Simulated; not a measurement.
## Electronic structure of C$_{2}$H$_{9}$NOSi in real space

```xyz
14

Si    0.1434   -0.0828   -0.1461
H    -0.2510    0.1855    1.2965
O     1.8785   -0.3260   -0.2627
H     2.3174   -0.9869    0.3184
H    -0.0431    1.0577   -1.1081
N    -0.9434   -1.3902   -0.6494
C    -1.4833   -2.3790    0.2865
H    -1.3361   -2.0351    1.3236
H    -2.5714   -2.5121    0.1216
H    -1.0038   -3.3751    0.1774
C    -1.1786   -1.6915   -2.0650
H    -2.2620   -1.8315   -2.2542
H    -0.8251   -0.8557   -2.6906
H    -0.6545   -2.6132   -2.3940
```

These are results of an electronic-structure code, RKS PBE-D4/6-31G, not measurements.

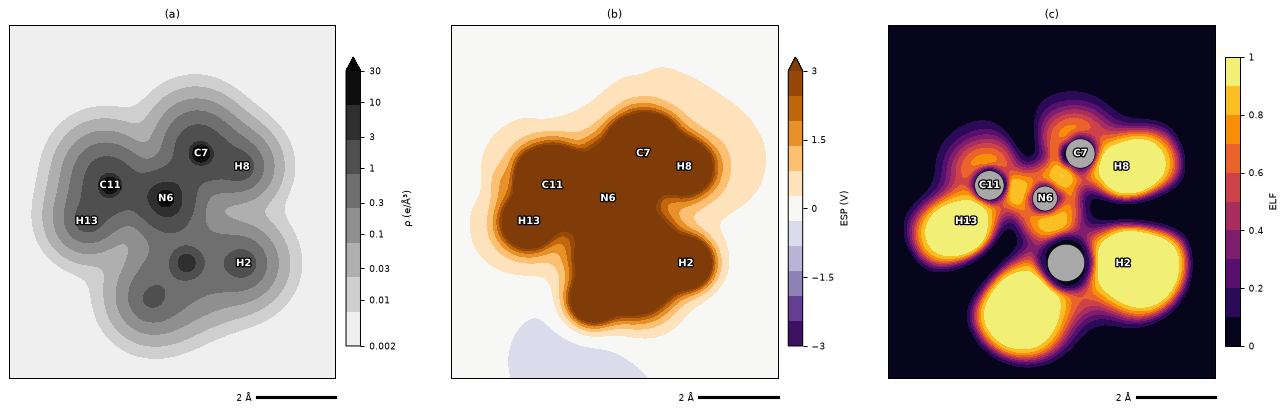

Figure 1. (a) electron density; (b) molecular electrostatic potential; (c) ELF on the plane of atoms N6, C7 and H8. Grey discs cover the atomic cores in the ELF map.

What do the fields say about this system?

Answer.
- The section cuts through H, N and C sites.
- C–N (1.46 Å): ρ at the midpoint is about 1.7 e/Å³; the ELF peaks at about 0.90 between the atoms, as expected for a covalent bond.
- C–H (1.10 Å): ρ at the midpoint is about 1.8 e/Å³; the ELF climbs to about 1 towards the hydrogen, as it does in any bond to H; a covalent bond by its length.
- In this plane, outside the dense part of the molecule, the potential is most negative (−0.4 V) near H5, which lies off the plane.

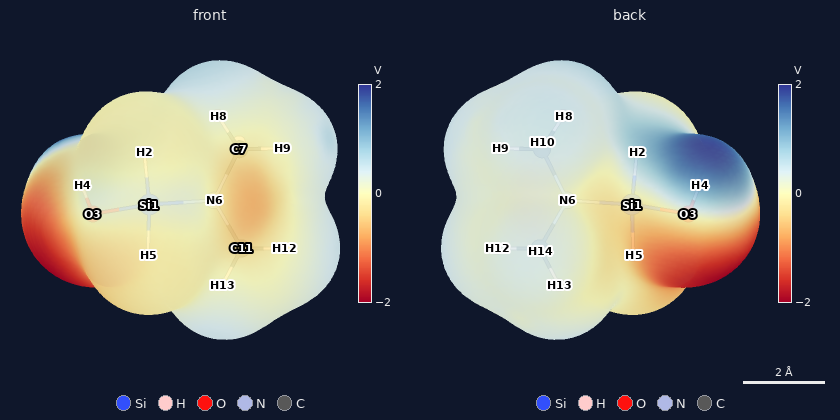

Figure 2. The molecular electrostatic potential painted on the density surface at 0.001 e/bohr³, seen from the front and from behind; the colour scale runs from red (negative) to blue (positive).

Which sites attract a positive test charge, and which a negative one?

Answer. A positive charge is drawn to the negative regions and a negative charge to the positive ones. The most negative region (about −1.9 V) lies over O3, the most positive (about +1.9 V) over H4. O3 is a likely acceptor of a hydrogen bond.

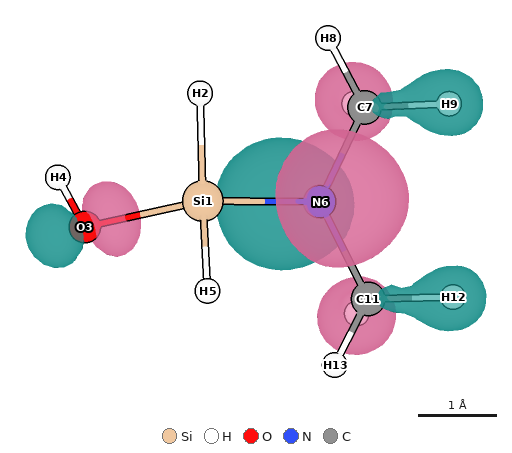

Figure 3. The HOMO at ±0.15 Å⁻³ᐟ² (teal and pink are the two phases), seen at a tilt.

Where does this orbital lie, and at what energy?

Answer. Its weight (Hirshfeld) is mainly on N6 (about 55 %), C7 (about 5 %), C11 (about 5 %) and O3 (about 5 %). Its energy is −4.88 eV.

Timing: the PBE-D4/6-31G relaxation behind this (14 atoms in its input) needed 54 s of wall time on one thread of Arm Neoverse V2, with a peak memory of 0.17 GiB. Command: `dft run input.yaml --threads 1 --pin off --max-ram 2048MiB --backend cpu --events-out ev --progress --plain --runs-dir out`. The host was shared, and the program was a development build.
